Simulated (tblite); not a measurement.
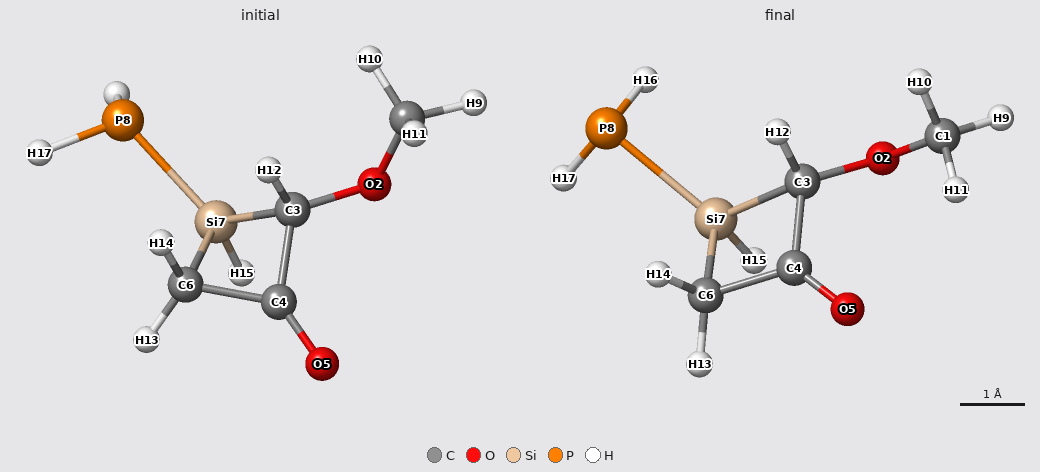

The structure of C4H9O2PSi before (left) and after (right) a relaxation, at one scale.

A ball-and-stick model, seen at a tilt.

All numbers below come from tblite, GFN2-xTB geometry optimisation, gas phase. 

> Describe what moved and what it gained.

The atom that moves furthest after the best rigid fit is H17 (1.22 Å). Largest moves by element: H 1.22 Å, O 1.02 Å, C 0.60 Å, P 0.60 Å, Si 0.33 Å. Among the contacts that change: C3–C6 2.049 → 2.353 Å, C3–Si7 1.829 → 1.931 Å, P8–H16 1.467 → 1.385 Å, P8–H17 1.449 → 1.384 Å. Bond angles that change, for instance: Si7–P8–H16 112.1° → 94.8°, C3–C4–C6 86.4° → 101.7°, Si7–P8–H17 108.4° → 94.7°. Among other motions, torsion angles change about O2–C3 by about 55°. The energy falls by 41.4 kcal/mol in 133 geometry steps. Cost: 1.2 s on 1 thread of Arm Neoverse V1, on a shared host.
